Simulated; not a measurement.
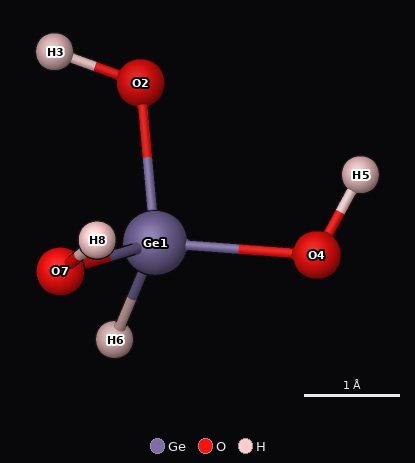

*The input geometry (ball-and-stick view, seen at a tilt; atoms are numbered from 1 in the order of the input). Sticks mark near contacts.*

**Molecular dynamics of GeH4O3 (part 1 of 3)**

The run: molecular dynamics of GeH4O3. Method and program: RKS CAM-B3LYP/def2-SVP.

It belongs to a series of runs on one base structure; here: dynamics from the start. Figures and captions count atoms from 1; the log counts them from 0 in places.

## Input file
```yaml
crystal:
  periodic: [false, false, false]
  atoms:
    - { symbol: Ge, position_ang: [-0.153239, -0.033272, -0.039117] }
    - { symbol: O, position_ang: [0.184874, -0.020626, 1.695635] }
    - { symbol: H, position_ang: [-0.598602, -0.061309, 2.256806] }
    - { symbol: O, position_ang: [1.407148, -0.438986, -0.7385] }
    - { symbol: H, position_ang: [2.073206, -0.603943, -0.058843] }
    - { symbol: H, position_ang: [-0.713678, 1.276802, -0.574735] }
    - { symbol: O, position_ang: [-1.33829, -1.275252, -0.428595] }
    - { symbol: H, position_ang: [-0.96832, -2.166415, -0.453651] }
basis:
  gaussian: { orbitals: def2-SVP }
hamiltonian:
  xc: cam_b3lyp
md:
  timestep: 0.5
  n_steps: 150
  ensemble: nvt_langevin
  temperature: 500.0
  initial_velocities: maxwell_boltzmann
  seed: 220808
  friction: 0.005
```

Machine: 2 threads of Arm Neoverse V1, 24 GiB of memory available, shared host.

Run as:
```bash
dft run input.yaml --threads 2 --pin off --max-ram 3072MiB --backend cpu --events-out ev --progress --plain --runs-dir out
```

## Log
```
Engine: dft, aarch64-unknown-linux-gnu
Functional definition: CAM-B3LYP
  parameter alpha = 0.19
  parameter beta = 0.46
  parameter omega = 0.33/bohr
  parameter ac = 0.81
  exchange = (1 - alpha - beta)*b88_x + beta*b88_x_sr(omega) + alpha*exact_x + beta*exact_x_lr(omega)
  correlation = (1 - ac)*vwn5_c + ac*lyp_c
974 factors; integrals over basis functions are off by at most 3.3e-4 eV
257 factors; integrals over basis functions are off by at most 1.2e-6 eV
mean field evaluation 1: about -62705.7576 eV, gradient 7.7e1 eV
mean field evaluation 2: about -62699.2247 eV, gradient 1.0e2 eV
mean field evaluation 4: about -62715.6845 eV, gradient 1.6e0 eV
mean field evaluation 8: about -62715.6980 eV, gradient 7.6e-2 eV
mean field evaluation 16: about -62715.6980 eV, gradient 1.7e-5 eV
mean field -62715.69802637 eV, -2304.7593922423 hartree, gradient 1.7e-5 eV, S^2 0.000000; 0 other end points of the search recorded, 0 dependent functions left out
the calculation of the forces begins
reference -62715.69812864 eV, -2304.7593960005 hartree; 30, 30 occupied and 64, 64 virtual orbitals, 974 factors
md step     0: t =     0.00 fs  T =   437.5 K  F+E_penalty+E_count = -62715.69802637 eV  E_kin = 0.452410 eV  (27 SCF iters)
these checks for a lower state are left out or cut short: starts, cluster_reference, orbital_swaps, neighbouring_geometries, increment
974 factors; integrals over basis functions are off by at most 3.4e-4 eV
257 factors; integrals over basis functions are off by at most 1.2e-6 eV
mean field -62715.69109047 eV, -2304.7591373526 hartree, gradient 4.3e-5 eV, S^2 0.000000; 0 other end points of the search recorded, 0 dependent functions left out
the calculation of the forces begins
reference -62715.69119313 eV, -2304.7591411253 hartree; 30, 30 occupied and 64, 64 virtual orbitals, 974 factors
md step     1: t =     0.50 fs  T =   433.0 K  F+E_penalty+E_count = -62715.69109047 eV  E_kin = 0.447760 eV  (28 SCF iters)
[... from here on the SCF iterations and repeated set-up lines of each step are left out, up to the last step ...]
md step     2: t =     1.00 fs  T =   412.6 K  F+E_penalty+E_count = -62715.67308698 eV  E_kin = 0.426684 eV  (28 SCF iters)
md step     3: t =     1.50 fs  T =   408.0 K  F+E_penalty+E_count = -62715.64851152 eV  E_kin = 0.421901 eV  (27 SCF iters)
md step     4: t =     2.00 fs  T =   376.8 K  F+E_penalty+E_count = -62715.62093964 eV  E_kin = 0.389595 eV  (28 SCF iters)
md step     5: t =     2.50 fs  T =   348.1 K  F+E_penalty+E_count = -62715.59604589 eV  E_kin = 0.359927 eV  (28 SCF iters)
md step     6: t =     3.00 fs  T =   350.2 K  F+E_penalty+E_count = -62715.57783344 eV  E_kin = 0.362158 eV  (28 SCF iters)
md step     7: t =     3.50 fs  T =   345.0 K  F+E_penalty+E_count = -62715.56622697 eV  E_kin = 0.356767 eV  (28 SCF iters)
md step     8: t =     4.00 fs  T =   352.0 K  F+E_penalty+E_count = -62715.55992649 eV  E_kin = 0.363998 eV  (27 SCF iters)
md step     9: t =     4.50 fs  T =   358.8 K  F+E_penalty+E_count = -62715.55638648 eV  E_kin = 0.371039 eV  (28 SCF iters)
md step    10: t =     5.00 fs  T =   355.4 K  F+E_penalty+E_count = -62715.55368258 eV  E_kin = 0.367533 eV  (28 SCF iters)
md step    11: t =     5.50 fs  T =   339.0 K  F+E_penalty+E_count = -62715.55256101 eV  E_kin = 0.350563 eV  (28 SCF iters)
md step    12: t =     6.00 fs  T =   369.3 K  F+E_penalty+E_count = -62715.55405907 eV  E_kin = 0.381918 eV  (28 SCF iters)
md step    13: t =     6.50 fs  T =   397.1 K  F+E_penalty+E_count = -62715.55981027 eV  E_kin = 0.410595 eV  (28 SCF iters)
md step    14: t =     7.00 fs  T =   400.1 K  F+E_penalty+E_count = -62715.57124544 eV  E_kin = 0.413706 eV  (27 SCF iters)
md step    15: t =     7.50 fs  T =   399.2 K  F+E_penalty+E_count = -62715.58425773 eV  E_kin = 0.412813 eV  (28 SCF iters)
md step    16: t =     8.00 fs  T =   409.3 K  F+E_penalty+E_count = -62715.59255785 eV  E_kin = 0.423244 eV  (27 SCF iters)
md step    17: t =     8.50 fs  T =   398.1 K  F+E_penalty+E_count = -62715.59110449 eV  E_kin = 0.411706 eV  (28 SCF iters)
md step    18: t =     9.00 fs  T =   396.8 K  F+E_penalty+E_count = -62715.57762349 eV  E_kin = 0.410339 eV  (28 SCF iters)
md step    19: t =     9.50 fs  T =   385.7 K  F+E_penalty+E_count = -62715.55214114 eV  E_kin = 0.398890 eV  (26 SCF iters)
md step    20: t =    10.00 fs  T =   336.3 K  F+E_penalty+E_count = -62715.51784824 eV  E_kin = 0.347756 eV  (27 SCF iters)
md step    21: t =    10.50 fs  T =   297.0 K  F+E_penalty+E_count = -62715.48207014 eV  E_kin = 0.307096 eV  (29 SCF iters)
md step    22: t =    11.00 fs  T =   281.9 K  F+E_penalty+E_count = -62715.45034177 eV  E_kin = 0.291500 eV  (29 SCF iters)
md step    23: t =    11.50 fs  T =   247.4 K  F+E_penalty+E_count = -62715.42847711 eV  E_kin = 0.255810 eV  (29 SCF iters)
md step    24: t =    12.00 fs  T =   254.1 K  F+E_penalty+E_count = -62715.42257268 eV  E_kin = 0.262733 eV  (28 SCF iters)
md step    25: t =    12.50 fs  T =   259.6 K  F+E_penalty+E_count = -62715.43312397 eV  E_kin = 0.268397 eV  (28 SCF iters)
md step    26: t =    13.00 fs  T =   266.5 K  F+E_penalty+E_count = -62715.45525620 eV  E_kin = 0.275541 eV  (29 SCF iters)
md step    27: t =    13.50 fs  T =   266.8 K  F+E_penalty+E_count = -62715.48039896 eV  E_kin = 0.275908 eV  (28 SCF iters)
md step    28: t =    14.00 fs  T =   275.4 K  F+E_penalty+E_count = -62715.50328728 eV  E_kin = 0.284737 eV  (28 SCF iters)
md step    29: t =    14.50 fs  T =   297.3 K  F+E_penalty+E_count = -62715.51935526 eV  E_kin = 0.307414 eV  (29 SCF iters)
md step    30: t =    15.00 fs  T =   316.4 K  F+E_penalty+E_count = -62715.52600477 eV  E_kin = 0.327157 eV  (28 SCF iters)
md step    31: t =    15.50 fs  T =   319.1 K  F+E_penalty+E_count = -62715.52640851 eV  E_kin = 0.330009 eV  (28 SCF iters)
md step    32: t =    16.00 fs  T =   315.7 K  F+E_penalty+E_count = -62715.52181250 eV  E_kin = 0.326457 eV  (28 SCF iters)
md step    33: t =    16.50 fs  T =   313.8 K  F+E_penalty+E_count = -62715.51322358 eV  E_kin = 0.324455 eV  (27 SCF iters)
md step    34: t =    17.00 fs  T =   293.2 K  F+E_penalty+E_count = -62715.50136791 eV  E_kin = 0.303147 eV  (27 SCF iters)
md step    35: t =    17.50 fs  T =   266.1 K  F+E_penalty+E_count = -62715.48621545 eV  E_kin = 0.275175 eV  (28 SCF iters)
md step    36: t =    18.00 fs  T =   254.6 K  F+E_penalty+E_count = -62715.46918571 eV  E_kin = 0.263316 eV  (28 SCF iters)
md step    37: t =    18.50 fs  T =   243.1 K  F+E_penalty+E_count = -62715.45172952 eV  E_kin = 0.251418 eV  (27 SCF iters)
md step    38: t =    19.00 fs  T =   214.1 K  F+E_penalty+E_count = -62715.43572572 eV  E_kin = 0.221394 eV  (27 SCF iters)
md step    39: t =    19.50 fs  T =   200.5 K  F+E_penalty+E_count = -62715.42651470 eV  E_kin = 0.207330 eV  (28 SCF iters)
md step    40: t =    20.00 fs  T =   196.0 K  F+E_penalty+E_count = -62715.42711083 eV  E_kin = 0.202721 eV  (28 SCF iters)
md step    41: t =    20.50 fs  T =   217.6 K  F+E_penalty+E_count = -62715.43592922 eV  E_kin = 0.224968 eV  (27 SCF iters)
md step    42: t =    21.00 fs  T =   231.5 K  F+E_penalty+E_count = -62715.45197056 eV  E_kin = 0.239440 eV  (28 SCF iters)
md step    43: t =    21.50 fs  T =   250.8 K  F+E_penalty+E_count = -62715.47425206 eV  E_kin = 0.259309 eV  (27 SCF iters)
md step    44: t =    22.00 fs  T =   247.0 K  F+E_penalty+E_count = -62715.49783337 eV  E_kin = 0.255453 eV  (28 SCF iters)
md step    45: t =    22.50 fs  T =   261.2 K  F+E_penalty+E_count = -62715.51538813 eV  E_kin = 0.270092 eV  (28 SCF iters)
md step    46: t =    23.00 fs  T =   283.6 K  F+E_penalty+E_count = -62715.52374590 eV  E_kin = 0.293312 eV  (27 SCF iters)
md step    47: t =    23.50 fs  T =   276.7 K  F+E_penalty+E_count = -62715.52320238 eV  E_kin = 0.286145 eV  (27 SCF iters)
md step    48: t =    24.00 fs  T =   266.9 K  F+E_penalty+E_count = -62715.51492953 eV  E_kin = 0.276017 eV  (27 SCF iters)
md step    49: t =    24.50 fs  T =   259.5 K  F+E_penalty+E_count = -62715.50149254 eV  E_kin = 0.268363 eV  (27 SCF iters)
md step    50: t =    25.00 fs  T =   264.8 K  F+E_penalty+E_count = -62715.48617040 eV  E_kin = 0.273874 eV  (29 SCF iters)
md step    51: t =    25.50 fs  T =   259.9 K  F+E_penalty+E_count = -62715.46958353 eV  E_kin = 0.268770 eV  (29 SCF iters)
md step    52: t =    26.00 fs  T =   244.6 K  F+E_penalty+E_count = -62715.45418492 eV  E_kin = 0.252970 eV  (28 SCF iters)
md step    53: t =    26.50 fs  T =   225.1 K  F+E_penalty+E_count = -62715.44210266 eV  E_kin = 0.232775 eV  (29 SCF iters)
md step    54: t =    27.00 fs  T =   210.3 K  F+E_penalty+E_count = -62715.43439372 eV  E_kin = 0.217501 eV  (29 SCF iters)
md step    55: t =    27.50 fs  T =   205.2 K  F+E_penalty+E_count = -62715.43195020 eV  E_kin = 0.212193 eV  (28 SCF iters)
md step    56: t =    28.00 fs  T =   207.5 K  F+E_penalty+E_count = -62715.43622869 eV  E_kin = 0.214523 eV  (27 SCF iters)
md step    57: t =    28.50 fs  T =   222.8 K  F+E_penalty+E_count = -62715.44831753 eV  E_kin = 0.230406 eV  (29 SCF iters)
md step    58: t =    29.00 fs  T =   239.9 K  F+E_penalty+E_count = -62715.46436238 eV  E_kin = 0.248078 eV  (27 SCF iters)
md step    59: t =    29.50 fs  T =   248.1 K  F+E_penalty+E_count = -62715.47957647 eV  E_kin = 0.256555 eV  (29 SCF iters)
md step    60: t =    30.00 fs  T =   248.9 K  F+E_penalty+E_count = -62715.49018097 eV  E_kin = 0.257357 eV  (29 SCF iters)
md step    61: t =    30.50 fs  T =   260.4 K  F+E_penalty+E_count = -62715.49482168 eV  E_kin = 0.269225 eV  (29 SCF iters)
md step    62: t =    31.00 fs  T =   261.0 K  F+E_penalty+E_count = -62715.49264378 eV  E_kin = 0.269932 eV  (29 SCF iters)
md step    63: t =    31.50 fs  T =   231.3 K  F+E_penalty+E_count = -62715.48140619 eV  E_kin = 0.239212 eV  (28 SCF iters)
md step    64: t =    32.00 fs  T =   207.8 K  F+E_penalty+E_count = -62715.46213448 eV  E_kin = 0.214918 eV  (28 SCF iters)
md step    65: t =    32.50 fs  T =   194.6 K  F+E_penalty+E_count = -62715.43792986 eV  E_kin = 0.201254 eV  (29 SCF iters)
md step    66: t =    33.00 fs  T =   152.7 K  F+E_penalty+E_count = -62715.41455643 eV  E_kin = 0.157903 eV  (29 SCF iters)
md step    67: t =    33.50 fs  T =   150.8 K  F+E_penalty+E_count = -62715.39677271 eV  E_kin = 0.155987 eV  (29 SCF iters)
md step    68: t =    34.00 fs  T =   136.9 K  F+E_penalty+E_count = -62715.38634201 eV  E_kin = 0.141569 eV  (29 SCF iters)
md step    69: t =    34.50 fs  T =   135.0 K  F+E_penalty+E_count = -62715.38610457 eV  E_kin = 0.139592 eV  (28 SCF iters)
md step    70: t =    35.00 fs  T =   149.2 K  F+E_penalty+E_count = -62715.39624799 eV  E_kin = 0.154331 eV  (29 SCF iters)
md step    71: t =    35.50 fs  T =   170.8 K  F+E_penalty+E_count = -62715.41093872 eV  E_kin = 0.176646 eV  (29 SCF iters)
md step    72: t =    36.00 fs  T =   181.6 K  F+E_penalty+E_count = -62715.42475622 eV  E_kin = 0.187808 eV  (28 SCF iters)
md step    73: t =    36.50 fs  T =   192.4 K  F+E_penalty+E_count = -62715.43542087 eV  E_kin = 0.198937 eV  (29 SCF iters)
md step    74: t =    37.00 fs  T =   215.7 K  F+E_penalty+E_count = -62715.44355178 eV  E_kin = 0.223047 eV  (29 SCF iters)
md step    75: t =    37.50 fs  T =   217.1 K  F+E_penalty+E_count = -62715.44886181 eV  E_kin = 0.224457 eV  (29 SCF iters)
md step    76: t =    38.00 fs  T =   222.3 K  F+E_penalty+E_count = -62715.45046905 eV  E_kin = 0.229849 eV  (29 SCF iters)
md step    77: t =    38.50 fs  T =   235.7 K  F+E_penalty+E_count = -62715.44870763 eV  E_kin = 0.243718 eV  (27 SCF iters)
md step    78: t =    39.00 fs  T =   233.3 K  F+E_penalty+E_count = -62715.44350590 eV  E_kin = 0.241231 eV  (29 SCF iters)
md step    79: t =    39.50 fs  T =   230.5 K  F+E_penalty+E_count = -62715.43475433 eV  E_kin = 0.238319 eV  (28 SCF iters)
md step    80: t =    40.00 fs  T =   228.6 K  F+E_penalty+E_count = -62715.42206517 eV  E_kin = 0.236358 eV  (28 SCF iters)
md step    81: t =    40.50 fs  T =   220.2 K  F+E_penalty+E_count = -62715.40647826 eV  E_kin = 0.227695 eV  (28 SCF iters)
md step    82: t =    41.00 fs  T =   201.2 K  F+E_penalty+E_count = -62715.39071448 eV  E_kin = 0.208081 eV  (28 SCF iters)
md step    83: t =    41.50 fs  T =   195.9 K  F+E_penalty+E_count = -62715.38209566 eV  E_kin = 0.202576 eV  (27 SCF iters)
md step    84: t =    42.00 fs  T =   197.0 K  F+E_penalty+E_count = -62715.38712299 eV  E_kin = 0.203716 eV  (29 SCF iters)
md step    85: t =    42.50 fs  T =   226.0 K  F+E_penalty+E_count = -62715.40735777 eV  E_kin = 0.233708 eV  (28 SCF iters)
md step    86: t =    43.00 fs  T =   243.1 K  F+E_penalty+E_count = -62715.43700458 eV  E_kin = 0.251405 eV  (28 SCF iters)
md step    87: t =    43.50 fs  T =   272.3 K  F+E_penalty+E_count = -62715.46851094 eV  E_kin = 0.281586 eV  (27 SCF iters)
md step    88: t =    44.00 fs  T =   302.3 K  F+E_penalty+E_count = -62715.49587999 eV  E_kin = 0.312638 eV  (27 SCF iters)
md step    89: t =    44.50 fs  T =   318.4 K  F+E_penalty+E_count = -62715.51410930 eV  E_kin = 0.329208 eV  (28 SCF iters)
md step    90: t =    45.00 fs  T =   345.1 K  F+E_penalty+E_count = -62715.52143330 eV  E_kin = 0.356898 eV  (28 SCF iters)
md step    91: t =    45.50 fs  T =   358.3 K  F+E_penalty+E_count = -62715.51881679 eV  E_kin = 0.370537 eV  (27 SCF iters)
md step    92: t =    46.00 fs  T =   351.7 K  F+E_penalty+E_count = -62715.50905562 eV  E_kin = 0.363641 eV  (28 SCF iters)
md step    93: t =    46.50 fs  T =   347.7 K  F+E_penalty+E_count = -62715.49612829 eV  E_kin = 0.359522 eV  (27 SCF iters)
md step    94: t =    47.00 fs  T =   337.9 K  F+E_penalty+E_count = -62715.48258710 eV  E_kin = 0.349407 eV  (28 SCF iters)
md step    95: t =    47.50 fs  T =   332.1 K  F+E_penalty+E_count = -62715.46951810 eV  E_kin = 0.343434 eV  (28 SCF iters)
md step    96: t =    48.00 fs  T =   336.5 K  F+E_penalty+E_count = -62715.46072554 eV  E_kin = 0.348009 eV  (28 SCF iters)
md step    97: t =    48.50 fs  T =   326.9 K  F+E_penalty+E_count = -62715.45837119 eV  E_kin = 0.338086 eV  (27 SCF iters)
md step    98: t =    49.00 fs  T =   347.3 K  F+E_penalty+E_count = -62715.46277488 eV  E_kin = 0.359091 eV  (28 SCF iters)
md step    99: t =    49.50 fs  T =   386.0 K  F+E_penalty+E_count = -62715.47365150 eV  E_kin = 0.399184 eV  (28 SCF iters)
md step   100: t =    50.00 fs  T =   418.9 K  F+E_penalty+E_count = -62715.48860102 eV  E_kin = 0.433138 eV  (28 SCF iters)
md step   101: t =    50.50 fs  T =   460.9 K  F+E_penalty+E_count = -62715.50645048 eV  E_kin = 0.476571 eV  (28 SCF iters)
md step   102: t =    51.00 fs  T =   495.0 K  F+E_penalty+E_count = -62715.52394713 eV  E_kin = 0.511888 eV  (28 SCF iters)
md step   103: t =    51.50 fs  T =   481.2 K  F+E_penalty+E_count = -62715.53812131 eV  E_kin = 0.497552 eV  (28 SCF iters)
md step   104: t =    52.00 fs  T =   462.9 K  F+E_penalty+E_count = -62715.54774371 eV  E_kin = 0.478705 eV  (28 SCF iters)
md step   105: t =    52.50 fs  T =   488.7 K  F+E_penalty+E_count = -62715.55378934 eV  E_kin = 0.505372 eV  (27 SCF iters)
md step   106: t =    53.00 fs  T =   449.9 K  F+E_penalty+E_count = -62715.55609237 eV  E_kin = 0.465198 eV  (28 SCF iters)
md step   107: t =    53.50 fs  T =   432.0 K  F+E_penalty+E_count = -62715.55279806 eV  E_kin = 0.446769 eV  (28 SCF iters)
md step   108: t =    54.00 fs  T =   424.0 K  F+E_penalty+E_count = -62715.54323378 eV  E_kin = 0.438428 eV  (28 SCF iters)
md step   109: t =    54.50 fs  T =   390.2 K  F+E_penalty+E_count = -62715.52738094 eV  E_kin = 0.403519 eV  (28 SCF iters)
md step   110: t =    55.00 fs  T =   373.3 K  F+E_penalty+E_count = -62715.50910627 eV  E_kin = 0.386028 eV  (28 SCF iters)
md step   111: t =    55.50 fs  T =   357.9 K  F+E_penalty+E_count = -62715.49368649 eV  E_kin = 0.370081 eV  (28 SCF iters)
md step   112: t =    56.00 fs  T =   341.5 K  F+E_penalty+E_count = -62715.48536291 eV  E_kin = 0.353170 eV  (28 SCF iters)
md step   113: t =    56.50 fs  T =   354.4 K  F+E_penalty+E_count = -62715.48663092 eV  E_kin = 0.366498 eV  (28 SCF iters)
md step   114: t =    57.00 fs  T =   349.7 K  F+E_penalty+E_count = -62715.49540752 eV  E_kin = 0.361611 eV  (29 SCF iters)
md step   115: t =    57.50 fs  T =   356.2 K  F+E_penalty+E_count = -62715.50905522 eV  E_kin = 0.368296 eV  (28 SCF iters)
md step   116: t =    58.00 fs  T =   374.1 K  F+E_penalty+E_count = -62715.52225048 eV  E_kin = 0.386824 eV  (29 SCF iters)
md step   117: t =    58.50 fs  T =   388.4 K  F+E_penalty+E_count = -62715.53040737 eV  E_kin = 0.401622 eV  (27 SCF iters)
md step   118: t =    59.00 fs  T =   377.4 K  F+E_penalty+E_count = -62715.53362315 eV  E_kin = 0.390311 eV  (29 SCF iters)
md step   119: t =    59.50 fs  T =   389.0 K  F+E_penalty+E_count = -62715.53266551 eV  E_kin = 0.402212 eV  (28 SCF iters)
md step   120: t =    60.00 fs  T =   386.1 K  F+E_penalty+E_count = -62715.52725647 eV  E_kin = 0.399307 eV  (27 SCF iters)
md step   121: t =    60.50 fs  T =   389.9 K  F+E_penalty+E_count = -62715.51881745 eV  E_kin = 0.403151 eV  (28 SCF iters)
md step   122: t =    61.00 fs  T =   385.2 K  F+E_penalty+E_count = -62715.50803955 eV  E_kin = 0.398294 eV  (28 SCF iters)
md step   123: t =    61.50 fs  T =   373.1 K  F+E_penalty+E_count = -62715.49532585 eV  E_kin = 0.385857 eV  (27 SCF iters)
md step   124: t =    62.00 fs  T =   353.5 K  F+E_penalty+E_count = -62715.48109950 eV  E_kin = 0.365554 eV  (28 SCF iters)
md step   125: t =    62.50 fs  T =   327.2 K  F+E_penalty+E_count = -62715.46734898 eV  E_kin = 0.338364 eV  (28 SCF iters)
md step   126: t =    63.00 fs  T =   323.6 K  F+E_penalty+E_count = -62715.45802106 eV  E_kin = 0.334669 eV  (28 SCF iters)
md step   127: t =    63.50 fs  T =   332.2 K  F+E_penalty+E_count = -62715.45590311 eV  E_kin = 0.343527 eV  (28 SCF iters)
md step   128: t =    64.00 fs  T =   337.9 K  F+E_penalty+E_count = -62715.46147930 eV  E_kin = 0.349372 eV  (28 SCF iters)
md step   129: t =    64.50 fs  T =   358.4 K  F+E_penalty+E_count = -62715.47361776 eV  E_kin = 0.370625 eV  (28 SCF iters)
md step   130: t =    65.00 fs  T =   363.1 K  F+E_penalty+E_count = -62715.48911718 eV  E_kin = 0.375497 eV  (28 SCF iters)
md step   131: t =    65.50 fs  T =   405.5 K  F+E_penalty+E_count = -62715.50655128 eV  E_kin = 0.419289 eV  (28 SCF iters)
md step   132: t =    66.00 fs  T =   418.2 K  F+E_penalty+E_count = -62715.52440298 eV  E_kin = 0.432459 eV  (28 SCF iters)
md step   133: t =    66.50 fs  T =   424.5 K  F+E_penalty+E_count = -62715.54079163 eV  E_kin = 0.438942 eV  (28 SCF iters)
md step   134: t =    67.00 fs  T =   450.5 K  F+E_penalty+E_count = -62715.55444123 eV  E_kin = 0.465878 eV  (28 SCF iters)
md step   135: t =    67.50 fs  T =   453.7 K  F+E_penalty+E_count = -62715.56468457 eV  E_kin = 0.469122 eV  (28 SCF iters)
md step   136: t =    68.00 fs  T =   463.2 K  F+E_penalty+E_count = -62715.57136024 eV  E_kin = 0.478968 eV  (28 SCF iters)
md step   137: t =    68.50 fs  T =   453.6 K  F+E_penalty+E_count = -62715.57378112 eV  E_kin = 0.469061 eV  (28 SCF iters)
md step   138: t =    69.00 fs  T =   449.4 K  F+E_penalty+E_count = -62715.57060903 eV  E_kin = 0.464699 eV  (28 SCF iters)
md step   139: t =    69.50 fs  T =   425.4 K  F+E_penalty+E_count = -62715.56174890 eV  E_kin = 0.439926 eV  (28 SCF iters)
md step   140: t =    70.00 fs  T =   397.9 K  F+E_penalty+E_count = -62715.54996481 eV  E_kin = 0.411508 eV  (28 SCF iters)
md step   141: t =    70.50 fs  T =   390.8 K  F+E_penalty+E_count = -62715.53984061 eV  E_kin = 0.404135 eV  (27 SCF iters)
md step   142: t =    71.00 fs  T =   399.2 K  F+E_penalty+E_count = -62715.53460355 eV  E_kin = 0.412855 eV  (28 SCF iters)
md step   143: t =    71.50 fs  T =   411.0 K  F+E_penalty+E_count = -62715.53601344 eV  E_kin = 0.424975 eV  (28 SCF iters)
md step   144: t =    72.00 fs  T =   417.6 K  F+E_penalty+E_count = -62715.54615792 eV  E_kin = 0.431820 eV  (28 SCF iters)
md step   145: t =    72.50 fs  T =   425.4 K  F+E_penalty+E_count = -62715.56251172 eV  E_kin = 0.439922 eV  (28 SCF iters)
md step   146: t =    73.00 fs  T =   421.6 K  F+E_penalty+E_count = -62715.57926283 eV  E_kin = 0.436003 eV  (27 SCF iters)
```

The CAM-B3LYP/def2-SVP dynamics run behind this (8 atoms in its input) took 6.4 min of wall time on 2 threads of Arm Neoverse V1. The machine was shared, so the time is rough. The program was a development build.
